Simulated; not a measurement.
## Electronic structure of ClH$_{5}$O$_{2}$Si$_{2}$ (SMILES O[SiH2]O[SiH2]Cl) in real space

```xyz
10

Cl    0.2554    1.8203    2.3782
O     1.3467    1.9983   -0.8833
O     1.1619   -0.3658    0.4711
Si    0.8651    0.4166   -0.9807
Si    1.4012    0.1072    2.0273
H     0.8774    2.5505   -0.2433
H     1.6937   -0.2169   -2.0302
H    -0.5917    0.2832   -1.2577
H     2.8164    0.4756    2.2789
H     0.9247   -0.9505    2.9483
```

Geometry: r2SCAN-D4/def2-SVP.

All numbers below come from isolated molecule in a Gaussian basis; Kohn-Sham density functional theory, functional PBE0.

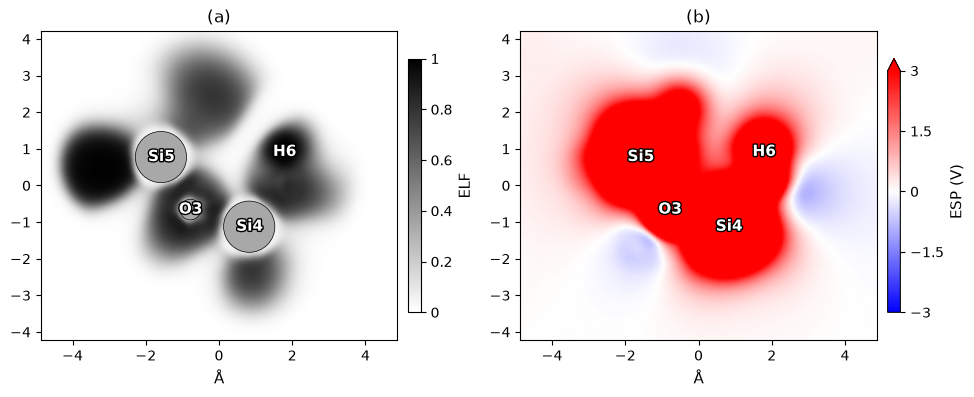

Figure 1. (a) ELF; (b) electrostatic potential on the plane of atoms Si4, O3 and Si5. Grey discs cover the atomic cores in the ELF map.

Interpret the plot.

The plane passes through O, Si and H nuclei.
Si–O (1.64 Å): the ELF peaks at about 0.85 between the atoms: a polar covalent bond.
The ELF also peaks beside O3 and Cl1, away from the bonds: lone-pair regions.
In this plane, outside the dense part of the molecule, the potential is most negative (−0.9 V) near O2, which lies off the plane.

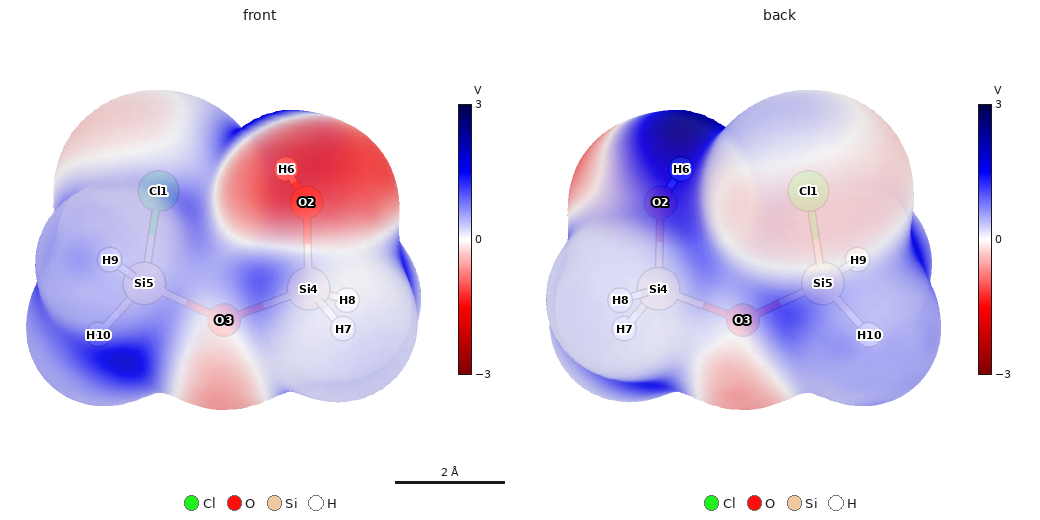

Figure 2. The electrostatic potential painted on the density surface at 0.002 e/bohr³, seen from the front and from behind; the colour scale runs from red (negative) to blue (positive).

Describe the electrostatic potential map.

The most negative region (about −1.2 V) lies over O2, the most positive (about +2.3 V) over H6. O2 is a likely acceptor of a hydrogen bond.

How polar is the molecule by this calculation?

Its dipole moment is 0.78 D.

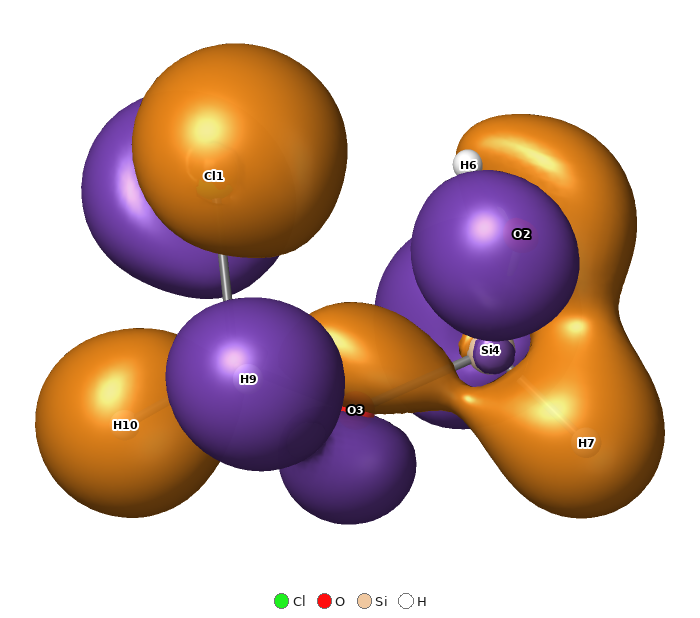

Figure 3. The HOMO−1 at ±0.06 Å⁻³ᐟ² (orange and purple are the two phases), seen at a tilt.

Where does this orbital lie, and at what energy?

By Hirshfeld shares it lies mainly on Cl1 (about 30 %), O2 (about 20 %), Si4 (about 10 %), Si5 (about 10 %), O3 (about 10 %) and H8 (about 10 %). Its energy is −9.16 eV.

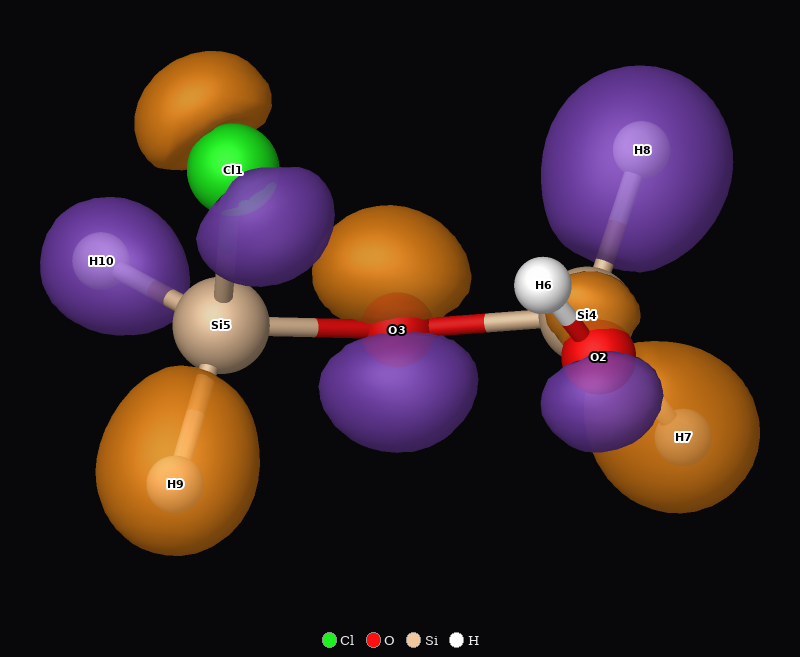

Figure 4. The HOMO at ±0.15 Å⁻³ᐟ² (orange and purple are the two phases), seen from one side.

Describe this orbital and give its energy.

By Hirshfeld shares it lies mainly on O3 (about 20 %), Si4 (about 15 %), H8 (about 15 %), Cl1 (about 10 %), Si5 (about 10 %) and H7 (about 10 %). Its energy is −8.86 eV.

Cost: the run behind this (10 atoms in its input) took 9.9 s of wall time on 2 threads of Arm Neoverse V2. Command: `dft run input.yaml --threads 2 --pin off --max-ram 4350MiB --events-out events.jsonl --progress --plain --runs-dir runs`. The host was shared, so the time is rough. The program was a development build.
